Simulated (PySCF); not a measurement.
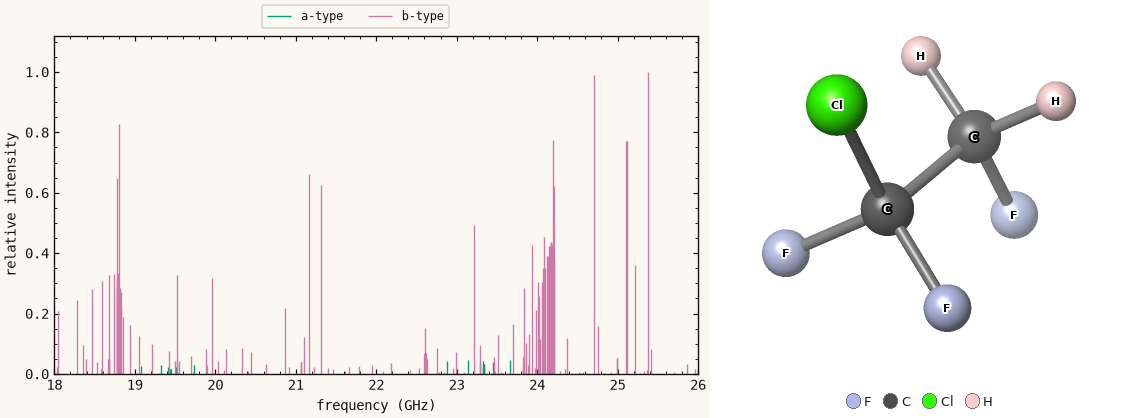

C₂H₂ClF₃, SMILES FCC(F)(F)Cl. Simulated rotational absorption lines between 18 and 26 GHz at 10 K: rigid rotor with the equilibrium constants and dipole of one optimised conformer (PBE0-D3(BJ)/def2-SVP, PySCF 2.14.0), commonest isotopes; no centrifugal distortion, hyperfine structure, internal rotation or nuclear-spin weights; lines within 1 MHz of each other are summed. Lines of different type are drawn apart.

What are the rotational constants, and what kind of rotor is it?

Rotational constants A, B, C = 4.634, 2.009, 1.876 GHz; Ray's κ = −0.90, a near-prolate asymmetric top.

Which dipole components drive the lines?

|μa|, |μb|, |μc| = 0.33, 1.80, 0.01 D; b-type lines carry 98 % of the intensity in this range.

Note: coarse grid, loose stop and no frequency check, small forces are noise and the end may be a saddle.

The PBE0-D3(BJ)/def2-SVP geometry optimisation behind this (8 atoms in its input) took 29 s on one thread of Arm Neoverse V1, with a peak memory of 0.4 GiB. The host was shared with other jobs.
